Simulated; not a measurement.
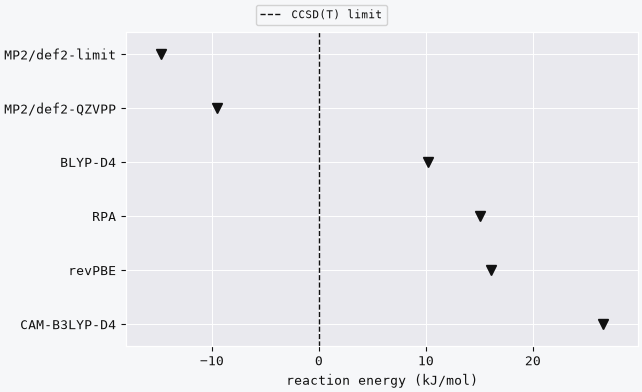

Electronic reaction energy of CHBrF₂ (FC(F)Br) + HI (I) → CHBrFI (FC(Br)I) + HF (F) (SMILES in brackets) at several levels (functionals in def2-TZVPP unless a basis is named), isolated molecules at PBE0-D4 triple-zeta geometries, minima by their frequencies, no zero-point or thermal terms. The line is frozen-core CCSD(T) at the basis limit (MP2 extrapolated from triple and quadruple zeta, plus CCSD(T) less MP2 in a smaller set). RPA holds a correlation term that converges slowly with the basis, so part of the distance to the limit is basis error. No dispersion term is added to revPBE. The distance of MP2/def2-QZVPP to the limit includes basis error. Core potentials past Kr. The limit lies 13.0 kJ/mol from CCSD(T)/def2-TZVPP, so the line itself is uncertain by a part of that.

What range do the values span, the line included?

Answer. From −14.7 kJ/mol (MP2/def2-limit) to 26.6 kJ/mol (CAM-B3LYP-D4).

Give the values.

Answer.
| level | kJ/mol | less CCSD(T) limit |
| --- | --- | --- |
| MP2/def2-limit | −14.7 | −14.8 |
| MP2/def2-QZVPP | −9.5 | −9.6 |
| BLYP-D4 | 10.2 | 10.2 |
| RPA | 15.0 | 15.0 |
| revPBE | 16.1 | 16.1 |
| CAM-B3LYP-D4 | 26.6 | 26.5 |
| CCSD(T) limit | 0.0 | 0.0 |

Known limits of this run: no scalar relativity up to krypton; outer-core shells are correlated without core-valence functions, which makes the correlated values less sure; spin-orbit coupling is left out, and with I it can shift these values.
